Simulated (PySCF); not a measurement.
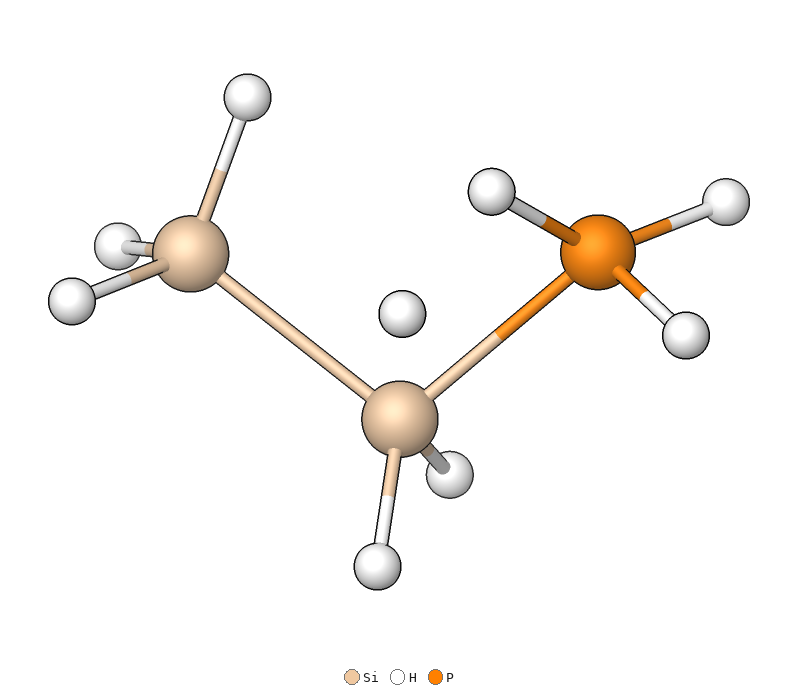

The computed structure is the end point of a PBE0-D4/def2-TZVP saddle-point search. Method: RKS r2SCAN-D4/def2-TZVPP, density fitting (PySCF 2.14.0).

### Estimate the dispersion correction.

−7.3 kJ/mol.

A run of the r2SCAN-D4/def2-TZVPP calculation behind this (12 atoms in its input) took 43 s (wall time) on 4 threads of Arm Neoverse V2. The host was shared, so the time is rough.
